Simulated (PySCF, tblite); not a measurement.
# C7H15P: infrared bands, NMR shifts, electronic excitations and core binding energies in gas and solvents, part 2 of 4

tblite 0.8.0 and PySCF 2.14.0. Atoms count from 0. The steps go on from the part before.

## Step 5: Shielding tensors: PBE0/pcSseg-1

What the job is given:

```
{"job": {"kind": "nmr", "xc": "PBE0", "basis": "pcSseg-1"}, "charge": 0, "multiplicity": 1}
C      2.671704     0.568205     0.460746
C      1.762563    -0.460805    -0.190968
C      0.292374    -0.153423     0.003077
C     -0.753761    -1.042284    -0.704648
C     -1.182183    -2.309814     0.007578
C     -1.814096     0.058747    -0.901134
P     -0.455411     1.353976    -0.849975
C     -0.950463     2.456675     0.548446
H      2.488983     0.634424     1.545550
H      2.497415     1.569570     0.033231
H      3.735615     0.326533     0.314922
H      1.976300    -0.512725    -1.272980
H      1.981361    -1.466283     0.213181
H      0.051558    -0.102362     1.081916
H     -0.346395    -1.308129    -1.697488
H     -1.953476    -2.850203    -0.564388
H     -1.600600    -2.078206     1.000568
H     -0.331706    -2.995126     0.152227
H     -2.433514    -0.000456    -1.807790
H     -2.474753     0.138205    -0.021263
H     -1.372491     1.900501     1.400574
H     -0.069821     3.021567     0.892744
H     -1.694508     3.187144     0.194279
```

With the program's defaults for keys left out, this is: GIAO PBE0/pcSseg-1 NMR shielding, non-relativistic, gas phase.

The program printed:

```text
coarse grid: 18528 points
cycle   1  E = -616.4888216174  dE =  6.279e-01  |g| = 4.701e-01  |ddm| = 4.169e+00
cycle   2  E = -616.4723065016  dE =  1.652e-02  |g| = 5.404e-01  |ddm| = 9.631e-01
cycle   3  E = -616.5494744246  dE = -7.717e-02  |g| = 5.330e-02  |ddm| = 5.746e-01
cycle   4  E = -616.5500276324  dE = -5.532e-04  |g| = 3.012e-02  |ddm| = 1.189e-01
cycle   5  E = -616.5502560050  dE = -2.284e-04  |g| = 5.446e-03  |ddm| = 3.415e-02
cycle   6  E = -616.5502635188  dE = -7.514e-06  |g| = 1.638e-03  |ddm| = 9.397e-03
final grid: 170968 points
cycle   7  E = -616.6011050000  dE = -4.633e-05  |g| = 1.017e-02  |ddm| = 4.160e-02
cycle   8  E = -616.6010915664  dE =  1.343e-05  |g| = 1.251e-02  |ddm| = 2.151e-02
cycle   9  E = -616.6011321301  dE = -4.056e-05  |g| = 7.653e-04  |ddm| = 1.314e-02
cycle  10  E = -616.6011322702  dE = -1.401e-07  |g| = 2.741e-04  |ddm| = 1.325e-03
cycle  11  E = -616.6011322884  dE = -1.813e-08  |g| = 6.138e-05  |ddm| = 2.941e-04
cycle  12  E = -616.6011322893  dE = -9.536e-10  |g| = 1.774e-05  |ddm| = 1.150e-04
converged SCF energy = -616.6011322893

GIAO shielding tensors (ppm)
atom      isotropic    diamagn.    paramagn.     s11        s22        s33       span
  0 C      170.586     246.684     -76.097    158.364    168.539    184.857     26.493
  1 C      154.950     245.781     -90.830    140.774    154.425    169.652     28.878
  2 C      130.241     253.632    -123.390    115.547    136.477    138.700     23.153
  3 C      146.982     251.193    -104.211    133.593    144.137    163.216     29.623
  4 C      159.909     245.212     -85.302    140.506    153.844    185.378     44.871
  5 C      153.104     256.964    -103.860    132.426    155.351    171.535     39.109
  6 P      365.490     967.482    -601.992    282.040    362.372    452.059    170.019
  7 C      162.684     253.885     -91.201    147.385    157.722    182.945     35.560
  8 H       30.705      30.172       0.533     26.477     28.967     36.671     10.194
  9 H       30.318      30.203       0.116     25.589     30.433     34.933      9.344
 10 H       30.200      27.271       2.928     25.466     27.009     38.123     12.657
 11 H       30.163      31.718      -1.556     25.791     29.894     34.802      9.010
 12 H       29.625      31.413      -1.787     24.196     29.536     35.143     10.947
 13 H       30.305      35.968      -5.663     28.795     30.645     31.476      2.681
 14 H       29.378      33.901      -4.523     26.925     29.012     32.196      5.271
 15 H       30.080      28.308       1.772     25.774     27.117     37.348     11.573
 16 H       30.520      30.389       0.132     26.670     29.475     35.416      8.746
 17 H       29.897      29.743       0.154     25.080     28.171     36.442     11.362
 18 H       29.385      32.032      -2.647     25.907     26.255     35.994     10.087
 19 H       30.379      33.733      -3.355     27.686     29.298     34.152      6.465
 20 H       30.125      32.461      -2.337     26.044     29.542     34.789      8.746
 21 H       30.016      30.734      -0.718     25.779     27.825     36.446     10.667
 22 H       30.008      29.039       0.969     25.783     26.706     37.535     11.752
```

Run time: 80 s. Hardware: 1 thread of Arm Neoverse N1, shared host; peak memory 1 GiB.

The references, computed at this level on geometries of the same kind, shield at (ppm): 1H TMS 31.27, 13C TMS 184.4, 31P H3PO4 310.1. Their shielding less the atom's gives the shift. The references are single molecules in the gas phase, so shifts against H2O, NH3, PH3, H3PO4 or CFCl3 are not on the usual liquid scales and can be off by tens of ppm. Atoms listed in one row are averaged.

```csv
atoms,environment,σ (ppm),δ (ppm),δ scaled to CDCl3
C2,sp3 CH bonded to P,130.2,54.2,52.1
C3,sp3 CH in a ring,147.0,37.4,35.8
C5,sp3 CH2 bonded to P,153.1,31.3,29.9
C1,sp3 CH2,155.0,29.5,28.1
C4,methyl carbon,159.9,24.5,23.3
C7,methyl carbon bonded to P,162.7,21.7,20.6
C0,methyl carbon,170.6,13.8,12.9
H14,hydrogen on an sp3 CH in a ring,29.38,1.89,2.01
H18,hydrogen on an sp3 CH2 bonded to P,29.39,1.88,2.00
H12,hydrogen on an sp3 CH2,29.63,1.64,1.77
"H20, H21, H22",hydrogen on a methyl carbon bonded to P,30.05,1.22,1.37
H11,hydrogen on an sp3 CH2,30.16,1.10,1.26
"H15, H16, H17",hydrogen on a methyl carbon,30.17,1.10,1.26
H13,hydrogen on an sp3 CH bonded to P,30.31,0.96,1.13
H19,hydrogen on an sp3 CH2 bonded to P,30.38,0.89,1.06
"H8, H9, H10",hydrogen on a methyl carbon,30.41,0.86,1.03
P6,"phosphorus bonded to 3 C, in a 4-membered ring",365.5,-55.4,–
```

The scaled column applies a straight-line fit of computed shieldings to shifts measured in CDCl3 (root-mean-square error 0.21 ppm for H, 2.0 ppm for C).

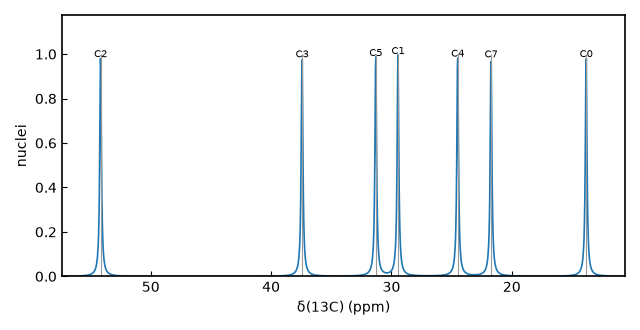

13C lines at the computed shifts, without couplings. Lines are broadened to a width of 0.16 ppm (Lorentzian).

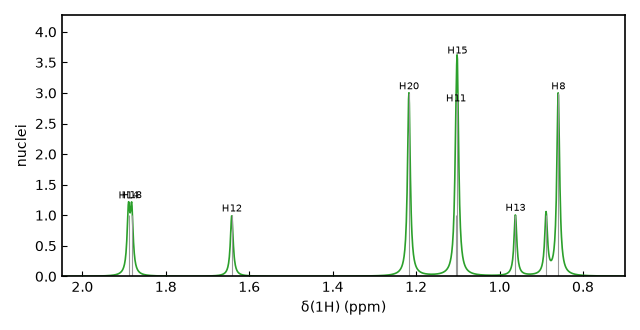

1H lines at the computed shifts, without couplings. Lines are broadened to a width of 0.01 ppm (Lorentzian).

Charges from the same density, by scheme (e):

```
atoms  Mulliken    IAO  Hirshfeld  ESP fit
   C0     -0.28  -0.41      -0.12    -0.43
   C1     -0.17  -0.24      -0.07     0.03
   C2     -0.46  -0.27      -0.07    -0.10
   C3     -0.28  -0.09      -0.02     0.00
   C4     -0.19  -0.41      -0.12    -0.63
   C5     -0.34  -0.43      -0.12     0.14
   P6      0.35   0.45       0.14    -0.31
   C7     -0.50  -0.60      -0.17    -0.12
```

Mulliken charges:

C0 -0.28; C1 -0.17; C2 -0.46; C3 -0.28; C4 -0.19; C5 -0.34; P6 0.35; C7 -0.50; H8 0.11; H9 0.12; H10 0.12; H11 0.11; H12 0.12; H13 0.13; H14 0.13; H15 0.12; H16 0.10; H17 0.12; H18 0.14; H19 0.13; H20 0.13; H21 0.15; H22 0.15

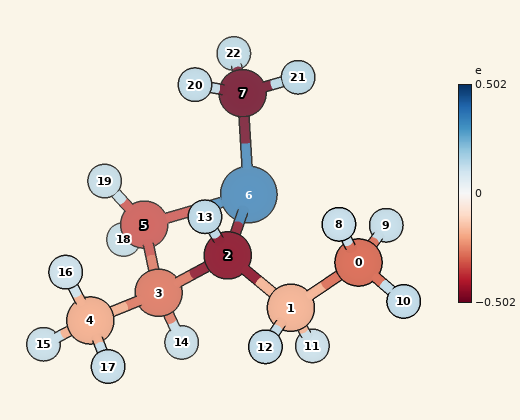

Mulliken charges, as colours on the atoms.

Mayer bond orders: C0–C1 1.06, C1–C2 1.00, C2–C3 0.94, C3–C4 1.05, C3–C5 0.98, C5–P6 0.96, P6–C7 0.98, P6–C2 0.94.

Ring of atoms C2, C3, C5, P6: NICS(0) -4.3, NICS(1) -2.5, NICS(1)zz 4.2 ppm (means of both faces).

The fields below are evaluated on a grid from the run's orbitals.

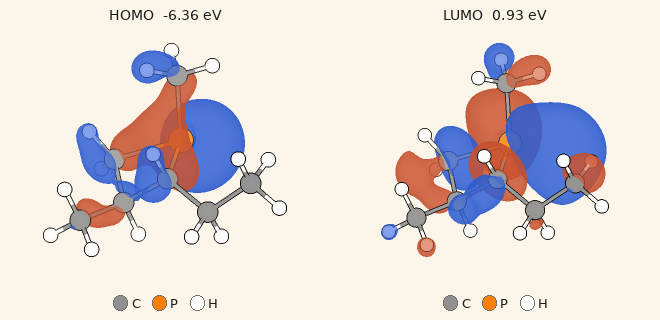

PBE0/pcSseg-1 orbitals near the gap, drawn at the value that encloses 70 % of each; the two colours are the two signs.

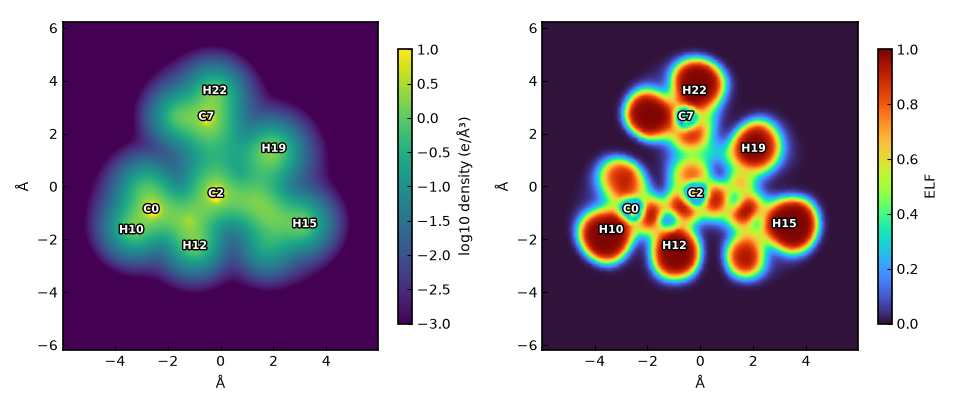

Density (left) and ELF (right) in a plane through or near 8 of the atoms.

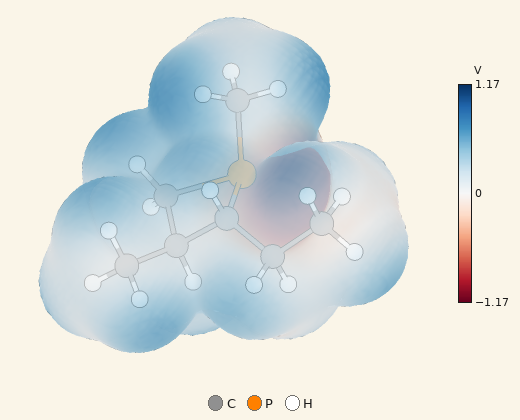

The potential that a unit positive charge feels on the 0.002 e/bohr³ surface, from -1.17 V near P6 to 0.65 V near H20.

## Step 6: Excited states and response: CAM-B3LYP/def2-SVPD

The job, as its differences from that of step 5:

```diff
@@ -1,2 +1,2 @@
-{"job": {"kind": "nmr", "xc": "PBE0", "basis": "pcSseg-1"}, "charge": 0, "multiplicity": 1}
+{"job": {"kind": "uv", "xc": "CAM-B3LYP", "basis": "def2-SVPD", "ip": true}, "charge": 0, "multiplicity": 1}
 C      2.671704     0.568205     0.460746
```

Method: TDDFT CAM-B3LYP/def2-SVPD, vertical, gas phase, core orbitals frozen in the response.

The program printed:

```text
coarse grid: 18528 points
cycle   1  E = -616.5296327283  dE =  8.120e-01  |g| = 3.385e-01  |ddm| = 8.119e+00
cycle   2  E = -616.5469375344  dE = -1.730e-02  |g| = 2.607e-01  |ddm| = 1.231e+00
cycle   3  E = -616.5645856601  dE = -1.765e-02  |g| = 3.913e-02  |ddm| = 5.064e-01
cycle   4  E = -616.5649540111  dE = -3.684e-04  |g| = 1.960e-02  |ddm| = 1.242e-01
cycle   5  E = -616.5650581364  dE = -1.041e-04  |g| = 3.400e-03  |ddm| = 4.725e-02
cycle   6  E = -616.5650612579  dE = -3.121e-06  |g| = 1.018e-03  |ddm| = 1.211e-02
final grid: 170968 points
cycle   7  E = -616.6633177322  dE = -5.041e-05  |g| = 3.828e-03  |ddm| = 1.663e-01
cycle   8  E = -616.6633187602  dE = -1.028e-06  |g| = 3.431e-03  |ddm| = 2.124e-02
cycle   9  E = -616.6633217911  dE = -3.031e-06  |g| = 1.919e-04  |ddm| = 6.122e-03
cycle  10  E = -616.6633218009  dE = -9.876e-09  |g| = 1.459e-04  |ddm| = 1.212e-03
cycle  11  E = -616.6633218067  dE = -5.738e-09  |g| = 2.178e-05  |ddm| = 3.703e-04
cycle  12  E = -616.6633218068  dE = -1.646e-10  |g| = 9.667e-06  |ddm| = 9.880e-05
converged SCF energy = -616.6633218068

Static polarisability (au): isotropic 109.062, principal 94.478 112.999 119.708

Singlet excitations
state   eV       nm        f      main configurations
  1   6.0637    204.5   0.07864   H->L+2 0.49, H->L+1 0.14, H->L+4 0.11
  2   6.2754    197.6   0.05621   H->L 0.40, H->L+1 0.35, H->L+4 0.08
  3   6.6965    185.1   0.01279   H->L 0.48, H->L+5 0.19, H->L+1 0.16
  4   6.9041    179.6   0.09299   H->L+3 0.77
  5   7.2261    171.6   0.02773   H->L+4 0.52, H->L+1 0.21
  6   7.3655    168.3   0.00774   H->L+5 0.51, H->L+2 0.26
  7   7.8573    157.8   0.00302   H->L+8 0.16, H->L+6 0.14, H-1->L+2 0.12
  8   7.9014    156.9   0.00625   H->L+7 0.29, H-2->L+2 0.20, H->L+8 0.09
  9   7.9288    156.4   0.02869   H->L+6 0.36, H->L+7 0.26
 10   8.0270    154.5   0.01509   H->L+7 0.15, H->L+6 0.15, H->L+8 0.13

Triplet excitations (Tamm-Dancoff, eV): 4.9116 5.4192 6.4603 6.7254
Vertical ionisation energy (delta-SCF) = 8.2848 eV
```

Wall time 5.7 min (1 thread of Arm Neoverse N1, shared host); peak memory 1.4 GiB.

The orbitals next to the gap, with their largest atomic shares:

| orbital | eV | atoms |
| --- | --- | --- |
| HOMO−3 | -10.23 | C3 20 %, C5 19 %, C2 12 % |
| HOMO−2 | -9.68 | C5 17 %, P6 16 %, C7 14 % |
| HOMO−1 | -9.47 | P6 23 %, C2 21 %, C1 14 % |
| HOMO | -7.63 | P6 56 %, C2 11 %, C5 10 % |
| LUMO | 1.43 | C7 20 %, H20 8 %, H21 8 % |
| LUMO+1 | 1.52 | C4 17 %, P6 9 %, C5 8 % |
| LUMO+2 | 1.61 | P6 15 %, C0 12 %, C1 11 % |

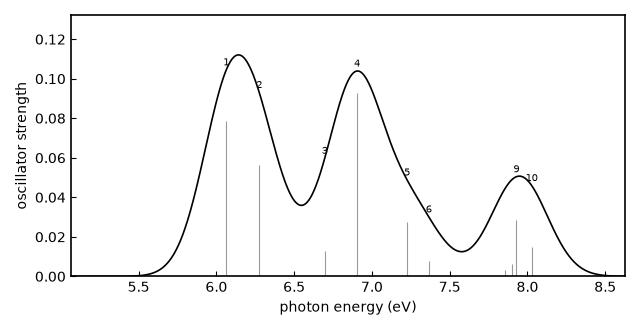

Absorption spectrum from the 10 singlet states computed; above the last one it falls off for lack of states. Lines are broadened to a width of 0.40 eV (Gaussian).

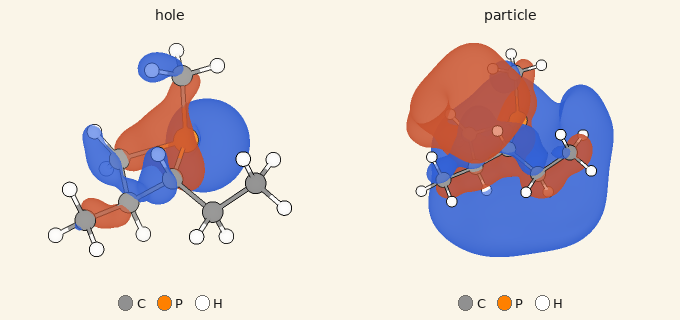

Leading natural transition orbitals of singlet state 4: the electron leaves the hole (left) for the particle orbital (right).

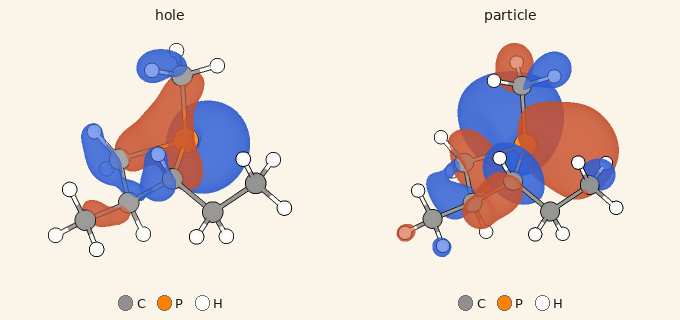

Leading natural transition orbitals of singlet state 1: the electron leaves the hole (left) for the particle orbital (right).

Ground-state properties from the same run:

```
           property  computed
  dipole moment (D)      1.24
polarisability (Å³)     16.16
 HOMO–LUMO gap (eV)      9.06
      −ε(HOMO) (eV)      7.63
```

[end of part 2 of 4]
